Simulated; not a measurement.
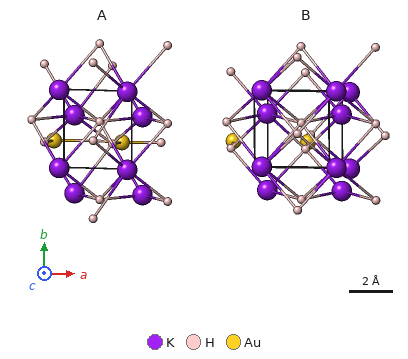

Two geometries of a crystal of K$_{2}$H$_{3}$Au (built on the Er2CuSi3-44 type type), drawn at one scale. One is the start of a relaxation, the other its converged end. The picture is a ball-and-stick view of the cell of the calculation, reduced to other axes, seen along the c axis. Lengths and directions refer to the drawn axes.

Method: DFT, PBEsol, plane waves, PAW. Settings: plane-wave cutoff 420 eV; k-point mesh 8 × 8 × 8; occupations fermi dirac; smearing width 0.05 eV; no spin polarisation; cell and atoms relaxed; force threshold 0.01 eV/Å; at most 120 steps.

### Which of the two is the end point?

Structure B is the relaxed one. Case: shaken. The energy falls by 164 meV per atom in 14 accepted moves (16 points after the start). The largest force component goes from 1.3 to 0.0052 eV/Å. The pressure goes from 1.53 to −0.01 GPa. At 2 points the geometry stayed and the basis and grid were re-selected for the new cell (energy shift of 1.1 meV per atom at most each time). The largest move relative to the cell is that of the Au atom, 0.94 Å in a general direction near −a. Largest moves by element: Au 0.94 Å, H 0.93 Å, K 0.68 Å. Cell: a 3.250 → 3.530 Å (+8.6 %), b 3.764 → 3.695 Å (−1.8 %), c 8.947 → 8.719 Å (−2.6 %), α 78.2° → 77.8°, β 81.2° → 90.0°, γ 89.8° → 90.0°. Volume +5.0 %. Some distances before and after: Au–H 1.888 → 3.892 Å, H–K 3.472 → 2.774 Å, H–K 3.398 → 2.774 Å, H–K 2.521 → 2.920 Å. New near contacts form, among them: H–K (3.40 → 2.77 Å), H–K (3.47 → 2.77 Å). Near contacts open, among them: Au–H (1.89 → 3.89 Å). Among the angles between lasting bonds that change: H–Au–H 108.5° → 180.0°, K–H–Au 125.8° → 105.8°, K–H–K 127.0° → 139.6°. The space group (tolerance 0.01 Å) goes from P1 (No. 1) to Amm2 (No. 38).

The PBEsol relaxation behind this (6 atoms in its input) took 7.9 min of wall time on 2 threads of Arm Neoverse V2, with a peak memory of 0.81 GiB. Command: `dft run input.yaml --threads 2 --pin off --max-ram 2211MiB --backend cpu --events-out ev --progress --plain --runs-dir out`. The host was shared, and the program was a development build.
